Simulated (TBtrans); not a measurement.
# Eigenchannels: Ag chain with one O atom in line

The transmission of an Ag chain with one O atom in line is taken apart here into eigenchannels, independent ways through the junction (PBE in SIESTA and TBtrans, DZP basis). They are numbered by size at each energy, so that one number can stand for different waves at different energies. Both spins are treated alike.

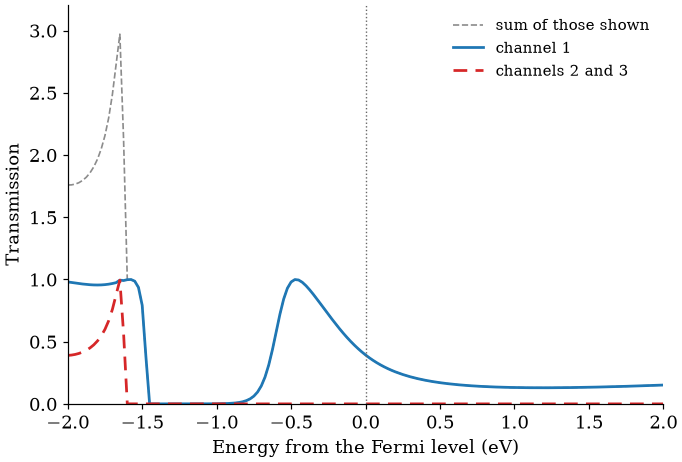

At the Fermi level channel 1, channel 2 and channel 3 pass 0.39, 0.00 and 0.00 of an electron wave for each spin; at low temperature practically all the current takes one of them. In this window channel 2 passes more than a tenth only up to −1.62 eV. The leads are straight, evenly spaced chains, which a free chain of such atoms needn't be.

Unless a measurement is named, the values are calculated.

The run (TBtrans, transmission, PBE, Ag10O, 11 atoms, k-mesh 1×1×2, basis DZP, transverse mesh 1×1) took 3.2 s on 2 MPI ranks of Intel Xeon at 2.70GHz, shared host. The earlier runs whose files it reads are not counted.
